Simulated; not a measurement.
Single-point calculation of Bi

Bi (slab, 4 atoms in the cell), computed with DFT, PBEsol, all-electron LAPW, no spin polarisation.

Figures and captions count atoms from 1; the log counts them from 0 in places.

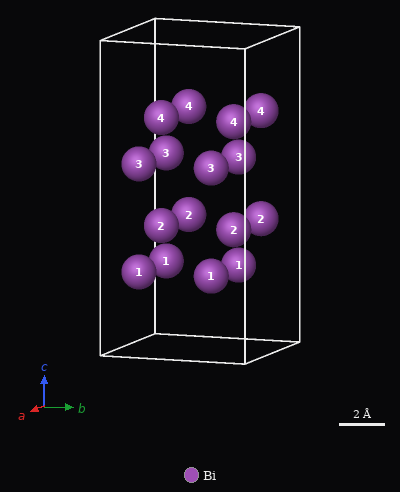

Fig. 1: The structure (spheres-only view of the 2 × 2 repeat of the cell, with the vacuum cut short, seen slightly off an axis; atoms are numbered from 1 in the order of the input). An atom can appear more than once, as a periodic image.

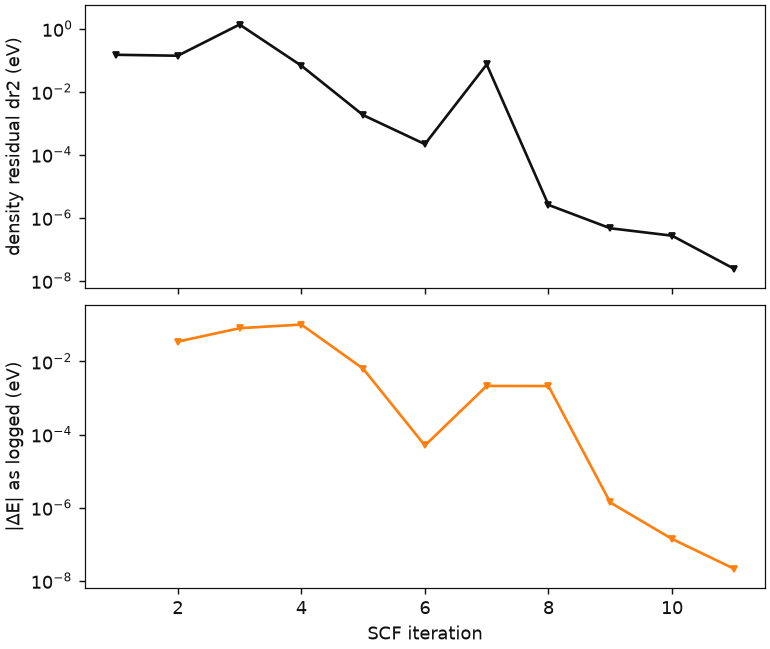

Fig. 2: Convergence of the self-consistent field: density residual dr2 and size of the energy change against the SCF iteration. The residual falls unevenly and jumps up by a factor of two or more 2 times on the way down.

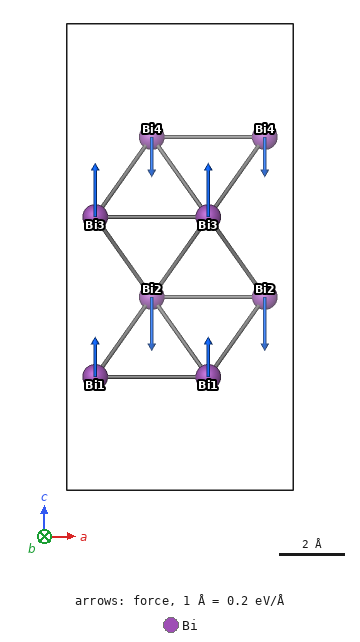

Fig. 3: Forces on the atoms as blue arrows (ball-and-stick view of the 2 × 1 repeat of the cell, with the vacuum cut short, along the b axis; atoms are numbered from 1 in the order of the input). The largest act on Bi2, Bi3 (0.34 eV/Å); Bi1, Bi4 (0.25 eV/Å). The geometry is not a stationary point of this energy.

These pictures come from the run below.

**Input file**
```yaml
crystal:
  lattice:
    - [3.4905818625, 0.0, 0.0]
    - [0.0, 3.4905818625, 0.0]
    - [0.0, 0.0, 23.4046]
  atoms:
    - { symbol: Bi, position: [0.25, 0.25, 0.3418122438] }
    - { symbol: Bi, position: [0.75, 0.75, 0.4472707475] }
    - { symbol: Bi, position: [0.25, 0.25, 0.5527292518] }
    - { symbol: Bi, position: [0.75, 0.75, 0.6581877562] }
kpoints:
  mp_grid: { grid: [16, 16, 1] }
scf:
  occupations: { method: tetrahedron_uncorrected }
hamiltonian:
  xc: pbesol
  pseudopotentials: { kind: all_electron, lapw: { basis_error: 0.001 } }
output:
  forces: true
  stress: true
  eigenvalues: true
  populations: true
efield:
  axis: 3
  amplitude: 0
  dipole_correction: true
```

Launch command:
```bash
dft run input.yaml --threads 1 --pin off --max-ram 3584MiB --backend cpu --events-out ev --progress --plain --runs-dir out
```

**What the program printed**
```
Bi: projections on atomic orbitals take those of the free atom 1s2 2s2 2p6 3s2 3p6 3d10 4s2 4p6 4d10 4f14 5s2 5p6 5d10 6s2 6p3, of charge +0.00 (hamiltonian.pseudopotentials.projection_atoms)
LAPW: plane waves up to 6.323 Å⁻¹, error target 1.0e-3 eV per atom; small_component_spin mean_spin; Bi in spheres of 1.745 Å, 37 of its electrons in bands, Dirac shells [] (how accurate: hamiltonian.pseudopotentials.lapw.basis_error, Limitations)
Engine: dft, x86_64-unknown-linux-gnu
Pseudopotentials: kind: all_electron
Pseudopotential: Bi, LAPW, valence charge 37, lapw/all_electron/scalar/gaussian/Bi, Koelling and Harmon's equation, gaussian nucleus
Functional definition: PBEsol
  exchange = pbesol_x
  correlation = pbesol_c
davidson cushion auto → on  (no smearing: the cushion is to keep the highest requested band from converging to the state above it; pin scf.eigensolver.cushion to override)
Crystal: 4 atoms, lattice volume = 285.165 Å³
Basis set: ecut = 152.3327470435821 eV, 1227 PW (Γ), exchange–correlation at level 2
Bands: 89, of which v1, the nominal top of the filled ones, is band 74 counted from 1 (73 counted from 0)
Symmetry: 8 space group operations
k-points: 45 of 256
Non-local potential: Bi, projectors of the file, none
Initial density: superposition of atomic densities (neutral atoms: chi_scale 0, normalization atom)
Initial wavefunctions: plane waves of lowest kinetic energy (no species holds an atomic orbital)
Functional: x = pbesol(κ = 0.804, μ = 0.12345679012345678), c = pbesol(β = 0.046)
iter 1 solved again at ethr=1.01e-4 eV; its pass at ethr=1.00e-1 eV (dr2=1.49e-1 eV) is discarded
SCF iter   1: F=—  HF=-2342204.583227 eV  |F-HF|=—  |Δ(HF+E_count)|=         —  Δρ=3.89e-3  dr2=1.49e-1  ethr=1.01e-4  p=-0.000 e·Å  D=-2.32e-15 V/Å  ΔV_dip=0.00 eV  dr2_dipole=9.71e-12  V_vac-E_F(+/−)=4.66/4.66 eV  ⟨swp⟩=3.2  Hψ=25089  notcnv=0
efield: sawtooth ramp at fractional position 0.9500 (placed from the atoms, in the widest stretch of the axis that holds none; the zero of the levels goes with the place), width 0.1000; the density the first Hamiltonian is built on has a dipole p = 0.000 e·Å; the dipole correction subtracts the counter field D = 1.32e-13 V/Å, which shifts the + side's vacuum level by -0.00 eV against the − side's; the planar-averaged density in the ramp window peaks in size at 1.6e-6 e/Å³
preconditioner: auto → none  [metal: no gap  n_scr=70 (ndim 8)  ℏωp=17.0 eV  f_vac=0.551  sad-step TF]
SCF iter   2: F=—  HF=-2342204.548436 eV  |F-HF|=—  |Δ(HF+E_count)|=   3.48e-2  Δρ=2.67e-3  dr2=1.39e-1  ethr=1.01e-4  p=-0.000 e·Å  D=-7.35e-11 V/Å  ΔV_dip=0.00 eV  dr2_dipole=9.90e-13  V_vac-E_F(+/−)=4.76/4.76 eV  ⟨swp⟩=2.6  Hψ=12448  notcnv=0  defer=1  κ⁻¹=1.0e0(r=1)
SCF iter   3: F=—  HF=-2342204.629348 eV  |F-HF|=—  |Δ(HF+E_count)|=   8.09e-2  Δρ=4.53e-3  dr2=1.36e0  ethr=9.38e-5  p=0.000 e·Å  D=8.00e-7 V/Å  ΔV_dip=-0.00 eV  dr2_dipole=1.16e-10  V_vac-E_F(+/−)=3.84/3.84 eV  ⟨swp⟩=3.9  Hψ=13541  notcnv=0  κ⁻¹=3.4e-2(r=2)
SCF iter   4: F=—  HF=-2342204.527568 eV  |F-HF|=—  |Δ(HF+E_count)|=   1.02e-1  Δρ=1.23e-3  dr2=6.71e-2  ethr=9.38e-5  p=0.000 e·Å  D=4.16e-7 V/Å  ΔV_dip=-0.00 eV  dr2_dipole=1.59e-10  V_vac-E_F(+/−)=4.30/4.30 eV  ⟨swp⟩=3.5  Hψ=12129  notcnv=0  κ⁻¹=9.6e-3(r=3)
iter 5 solved again at ethr=1.23e-6 eV; its pass at ethr=4.53e-5 eV (dr2=1.81e-3 eV) is discarded
SCF iter   5: F=—  HF=-2342204.521242 eV  |F-HF|=—  |Δ(HF+E_count)|=   6.33e-3  Δρ=4.81e-4  dr2=1.81e-3  ethr=1.23e-6  p=0.000 e·Å  D=4.01e-6 V/Å  ΔV_dip=-0.00 eV  dr2_dipole=4.49e-8  V_vac-E_F(+/−)=4.24/4.24 eV  ⟨swp⟩=2.7  Hψ=20184  notcnv=0  defer=3  κ⁻¹=1.0e-3(r=4)
SCF iter   6: F=—  HF=-2342204.521292 eV  |F-HF|=—  |Δ(HF+E_count)|=   5.01e-5  Δρ=1.22e-4  dr2=2.17e-4  ethr=1.23e-6  p=-0.000 e·Å  D=-1.45e-4 V/Å  ΔV_dip=0.00 eV  dr2_dipole=7.23e-5  V_vac-E_F(+/−)=4.18/4.17 eV  ⟨swp⟩=3.2  Hψ=13298  notcnv=0  defer=5  κ⁻¹=1.5e-4(r=5)
SCF iter   7: F=—  HF=-2342204.523426 eV  |F-HF|=—  |Δ(HF+E_count)|=   2.13e-3  Δρ=6.49e-4  dr2=7.36e-2  ethr=1.47e-7  p=0.006 e·Å  D=4.10e-3 V/Å  ΔV_dip=-0.10 eV  dr2_dipole=4.45e-2  V_vac-E_F(+/−)=4.12/4.22 eV  ⟨swp⟩=4.1  Hψ=13736  notcnv=0  κ⁻¹=1.0e-4(r=6)
SCF iter   8: F=—  HF=-2342204.521308 eV  |F-HF|=—  |Δ(HF+E_count)|=   2.12e-3  Δρ=2.06e-5  dr2=2.55e-6  ethr=1.47e-7  p=-0.000 e·Å  D=-8.93e-6 V/Å  ΔV_dip=0.00 eV  dr2_dipole=3.17e-8  V_vac-E_F(+/−)=4.17/4.16 eV  ⟨swp⟩=4.0  Hψ=13679  notcnv=0  κ⁻¹=2.7e-6(r=7)
SCF iter   9: F=—  HF=-2342204.521309 eV  |F-HF|=—  |Δ(HF+E_count)|=   1.38e-6  Δρ=5.62e-6  dr2=4.63e-7  ethr=1.73e-9  p=-0.000 e·Å  D=-2.65e-6 V/Å  ΔV_dip=0.00 eV  dr2_dipole=4.37e-10  V_vac-E_F(+/−)=4.16/4.16 eV  ⟨swp⟩=4.0  Hψ=13483  notcnv=0  κ⁻¹=3.4e-7(r=8)
SCF iter  10: F=—  HF=-2342204.521309 eV  |F-HF|=—  |Δ(HF+E_count)|=   1.39e-7  Δρ=3.37e-6  dr2=2.69e-7  ethr=3.13e-10  p=0.000 e·Å  D=1.53e-5 V/Å  ΔV_dip=-0.00 eV  dr2_dipole=4.93e-10  V_vac-E_F(+/−)=4.16/4.16 eV  ⟨swp⟩=4.0  Hψ=13254  notcnv=0  defer=5  κ⁻¹=1.6e-7(r=8)
SCF iter  11: F=-2342204.521309 eV  HF=-2342204.521309 eV  |F-HF|=1.54e-8  |Δ(HF+E_count)|=   2.14e-8  Δρ=1.37e-6  dr2=2.42e-8  ethr=1.82e-10  p=-0.000 e·Å  D=-7.27e-6 V/Å  ΔV_dip=0.00 eV  dr2_dipole=3.95e-9  V_vac-E_F(+/−)=4.16/4.16 eV  ⟨swp⟩=3.1  Hψ=12868  notcnv=0
SCF 1 converged in 11 iterations: F = -2342204.521309 eV  dr2 = 2.42e-8
SCF converged after 11 iterations
Stability not checked: this state was not tested for a lower state beside it, because the mixer in use, unlike msr1, does not test its closes by its own steps (another_mixer; see scf.mixing.algorithm and scf.lower_state_search)
Free energy (F): -2342204.521309 eV
Harris-Foulkes:  -2342204.521309 eV  (|F-HF|=1.54e-8)
Internal energy: -2342204.521210 eV  (E = F + TS)
E sigma→0 (E₀):  -2342204.521309 eV
Entropy (-TS):   -0.000099 eV (-0.025 meV/atom)
Fermi energy:    4.529459 eV
Dipole field:    D = -0.000007 V/Å  (p = -0.000011 e·Å, saw-weighted, corrected)
Work function:   Φ+ = 4.1645 eV   Φ− = 4.1644 eV
Levels:          The Fermi level and band energies are counted from a zero that moves with the ramp; work functions are not
--- Per-component energies (eV) ---
  E_band       = -12100.208591
  E_kinetic    = 2711146.447857
  E_xc         = -42596.909663
  E_efield     = 0.000000  (sawtooth field / dipole correction)
  E_electrostatic = -5010754.059404  (all electrons and nuclei)
  E_smearing   = -0.000099  (= −TS)
  E_closure    = 0.000000  (closes the sum)
  E_atoms      = -2342188.726400  (free atoms, spherical and without spin; not in F)
  Σ components = -2342204.521309   (vs F -2342204.521309, Δ=0.00e0)
  Basis errors (estimates in eV, not in F): energy 2.9e-4 per atom: plane waves 2.7e-4 (1.5e-4 summed), levels above the bands 0.0e0, relativity 1.9e-8, radial functions 1.4e-5, core shells 4.8e-10; eigenvalues (radial functions only) 6.8e-7; not estimated: angular momenta, meshes, grids; target (lapw.basis_error) 1.0e-3; muffin-tin radii Bi 1.745 Å
--- Forces (eV/Å), atoms counted from 1 ---
  atom   1  Bi     0.00000000     0.00000000     0.24939135
  atom   2  Bi    -0.00000000     0.00000000    -0.33507165
  atom   3  Bi     0.00000000     0.00000000     0.33507824
  atom   4  Bi    -0.00000000     0.00000000    -0.24941331
  max |Σ_I F_I| component: 1.54e-5 eV/Å
--- Stress (GPa, compression-positive) ---
       -1.360414       0.000000      -0.000000
        0.000000      -1.360414       0.000000
       -0.000000       0.000000      -0.571268
  P = ⅓ Tr σ = -1.0974 GPa (-10.974 kbar)
--- Band table (eV; the first three rows and the last of 45) ---
  k-point 0: bands = ["-148.9356", "-148.9355", "-148.6953", "-148.6952", "-144.0874", "-144.0873", "-144.0870", "-144.0870", "-144.0869", "-144.0869", "-144.0867", "-144.0867", "-144.0866", "-144.0866", "-144.0865", "-144.0864", "-144.0862", "-144.0861", "-143.8597", "-143.8597", "-143.8597", "-143.8597", "-143.8564", "-143.8564", "-143.8560", "-143.8560", "-143.8541", "-143.8541", "-143.8541", "-143.8541", "-143.8534", "-143.8533", "-87.1393", "-87.1390", "-87.1390", "-87.1386", "-87.1386", "-87.1384", "-86.8935", "-86.8935", "-86.8935", "-86.8935", "-86.8926", "-86.8926", "-18.6588", "-18.6157", "-18.5900", "-18.5508", "-18.5508", "-18.5378", "-18.4934", "-18.4613", "-18.4613", "-18.4559", "-18.3669", "-18.3666", "-18.2943", "-18.2942", "-18.2288", "-18.2288", "-18.2258", "-18.2258", "-18.2093", "-18.2091", "-9.0199", "-8.0745", "-6.8254", "-5.6250", "0.6740", "2.6111", "4.9227", "5.2483", "5.2483", "6.3495", "6.3495", "7.2111", "7.7853", "7.7853", "8.2973", "8.7592", "9.1253", "9.1253", "9.1604", "9.3636", "10.0436", "10.7628", "10.7922", "10.8531", "11.8059"]
  k-point 1: bands = ["-148.9356", "-148.9355", "-148.6953", "-148.6952", "-144.0874", "-144.0873", "-144.0870", "-144.0870", "-144.0869", "-144.0869", "-144.0867", "-144.0867", "-144.0866", "-144.0866", "-144.0865", "-144.0864", "-144.0862", "-144.0861", "-143.8597", "-143.8597", "-143.8597", "-143.8597", "-143.8564", "-143.8564", "-143.8560", "-143.8560", "-143.8541", "-143.8541", "-143.8541", "-143.8541", "-143.8534", "-143.8533", "-87.1393", "-87.1390", "-87.1390", "-87.1386", "-87.1386", "-87.1384", "-86.8935", "-86.8935", "-86.8935", "-86.8935", "-86.8926", "-86.8926", "-18.6545", "-18.6121", "-18.5880", "-18.5515", "-18.5502", "-18.5369", "-18.4967", "-18.4635", "-18.4598", "-18.4576", "-18.3629", "-18.3626", "-18.2926", "-18.2926", "-18.2308", "-18.2285", "-18.2280", "-18.2260", "-18.2106", "-18.2106", "-8.9737", "-8.0314", "-6.7904", "-5.6072", "0.7181", "2.5735", "4.6555", "4.8887", "5.3002", "6.2321", "6.3951", "6.6453", "7.8207", "7.9053", "8.2561", "8.6473", "8.9081", "9.1457", "9.3450", "9.4881", "10.3917", "10.8176", "10.8375", "11.2643", "12.0049"]
  k-point 2: bands = ["-148.9356", "-148.9355", "-148.6953", "-148.6952", "-144.0874", "-144.0873", "-144.0870", "-144.0870", "-144.0869", "-144.0869", "-144.0867", "-144.0867", "-144.0866", "-144.0866", "-144.0865", "-144.0864", "-144.0862", "-144.0861", "-143.8597", "-143.8597", "-143.8597", "-143.8597", "-143.8564", "-143.8564", "-143.8560", "-143.8560", "-143.8541", "-143.8541", "-143.8541", "-143.8541", "-143.8534", "-143.8533", "-87.1393", "-87.1391", "-87.1389", "-87.1387", "-87.1386", "-87.1384", "-86.8936", "-86.8936", "-86.8935", "-86.8935", "-86.8926", "-86.8926", "-18.6430", "-18.6028", "-18.5820", "-18.5524", "-18.5486", "-18.5340", "-18.5049", "-18.4694", "-18.4623", "-18.4572", "-18.3525", "-18.3522", "-18.2868", "-18.2868", "-18.2364", "-18.2342", "-18.2279", "-18.2264", "-18.2148", "-18.2143", "-8.8357", "-7.9035", "-6.6883", "-5.5595", "0.8418", "2.3772", "3.9134", "4.2423", "5.4545", "5.6220", "6.1150", "6.5297", "7.3754", "7.9224", "8.0487", "8.6130", "9.0103", "9.1982", "9.5898", "9.6704", "10.8108", "10.9548", "11.4994", "12.0762", "12.1075"]
  k-point 44: bands = ["-148.9356", "-148.9355", "-148.6952", "-148.6952", "-144.0874", "-144.0873", "-144.0870", "-144.0870", "-144.0869", "-144.0869", "-144.0867", "-144.0867", "-144.0866", "-144.0866", "-144.0865", "-144.0864", "-144.0862", "-144.0861", "-143.8597", "-143.8597", "-143.8597", "-143.8597", "-143.8564", "-143.8564", "-143.8560", "-143.8560", "-143.8541", "-143.8541", "-143.8541", "-143.8541", "-143.8534", "-143.8533", "-87.1399", "-87.1399", "-87.1394", "-87.1394", "-87.1388", "-87.1387", "-86.8943", "-86.8943", "-86.8943", "-86.8943", "-86.8925", "-86.8925", "-18.6229", "-18.6229", "-18.5884", "-18.5883", "-18.4955", "-18.4955", "-18.4731", "-18.4731", "-18.4085", "-18.4084", "-18.2946", "-18.2946", "-18.2645", "-18.2645", "-18.2558", "-18.2558", "-18.2117", "-18.2117", "-18.1443", "-18.1443", "-5.0920", "-5.0919", "-4.7011", "-4.7011", "0.2318", "0.2318", "1.3431", "1.3431", "2.8073", "2.8073", "3.7990", "3.7990", "4.2352", "4.2352", "5.0120", "5.0120", "8.8926", "8.8926", "10.4383", "10.4383", "11.0128", "11.0129", "11.8932", "11.8932", "13.4978"]
--- Löwdin populations: 4 sites ---
  site symbol       q [e]
     0     Bi     83.0125
     1     Bi     82.9074
     2     Bi     82.9074
     3     Bi     83.0125
  spilling = 0.000482 (of n_electrons = 332.000000)
```

**File populations.tsv**
```
# site	symbol	l	j	q
# orbitals = lowdin
# n_electrons = 332.000000
# spilling = 0.000482
# projection_atom_Bi: 1s2 2s2 2p6 3s2 3p6 3d10 4s2 4p6 4d10 4f14 5s2 5p6 5d10 6s2 6p3
0	Bi	0_1S	-	2.000000
0	Bi	0_2S	-	1.999999
0	Bi	0_3S	-	1.999987
0	Bi	0_4S	-	1.999875
0	Bi	0_5S	-	1.998547
0	Bi	0_6S	-	1.937557
0	Bi	1_2P	-	6.000000
0	Bi	1_3P	-	5.999999
0	Bi	1_4P	-	5.999982
0	Bi	1_5P	-	5.998791
0	Bi	1_6P	-	3.080256
0	Bi	2_3D	-	10.000000
0	Bi	2_4D	-	9.999997
0	Bi	2_5D	-	9.997556
0	Bi	3_4F	-	13.999998
1	Bi	0_1S	-	2.000000
1	Bi	0_2S	-	1.999999
1	Bi	0_3S	-	1.999989
1	Bi	0_4S	-	1.999896
1	Bi	0_5S	-	1.998807
1	Bi	0_6S	-	1.949053
1	Bi	1_2P	-	6.000000
1	Bi	1_3P	-	5.999999
1	Bi	1_4P	-	5.999974
1	Bi	1_5P	-	5.998224
1	Bi	1_6P	-	2.964229
1	Bi	2_3D	-	10.000000
1	Bi	2_4D	-	9.999997
1	Bi	2_5D	-	9.997199
1	Bi	3_4F	-	13.999998
2	Bi	0_1S	-	2.000000
2	Bi	0_2S	-	1.999999
2	Bi	0_3S	-	1.999989
2	Bi	0_4S	-	1.999896
2	Bi	0_5S	-	1.998807
2	Bi	0_6S	-	1.949054
2	Bi	1_2P	-	6.000000
2	Bi	1_3P	-	5.999999
2	Bi	1_4P	-	5.999974
2	Bi	1_5P	-	5.998224
2	Bi	1_6P	-	2.964291
2	Bi	2_3D	-	10.000000
2	Bi	2_4D	-	9.999997
2	Bi	2_5D	-	9.997199
2	Bi	3_4F	-	13.999998
3	Bi	0_1S	-	2.000000
3	Bi	0_2S	-	1.999999
3	Bi	0_3S	-	1.999987
3	Bi	0_4S	-	1.999875
3	Bi	0_5S	-	1.998547
3	Bi	0_6S	-	1.937558
3	Bi	1_2P	-	6.000000
3	Bi	1_3P	-	5.999999
3	Bi	1_4P	-	5.999982
3	Bi	1_5P	-	5.998791
3	Bi	1_6P	-	3.080216
3	Bi	2_3D	-	10.000000
3	Bi	2_4D	-	9.999997
3	Bi	2_5D	-	9.997556
3	Bi	3_4F	-	13.999998
```

**Summary**

```csv
quantity,value
outcome,converged
electrons in bands (core shells apart),148
free energy,−2342204.5213 eV
Fermi energy,4.529 eV
largest force (length of the vector),0.335 eV/Å
hardware,"1 thread of Intel Xeon @ 2.90GHz (Ice Lake), 192 GiB of memory available, shared host"
wall time,3.7 min
peak memory,0.88 GiB
```

**Notes**

Settings chosen away from the usual ones: kpoints.mp_grid.grid = [16, 16, 1], scf.occupations.width = null, scf.occupations.method = "tetrahedron_uncorrected". Spin–orbit coupling is left out, which matters for Bi.
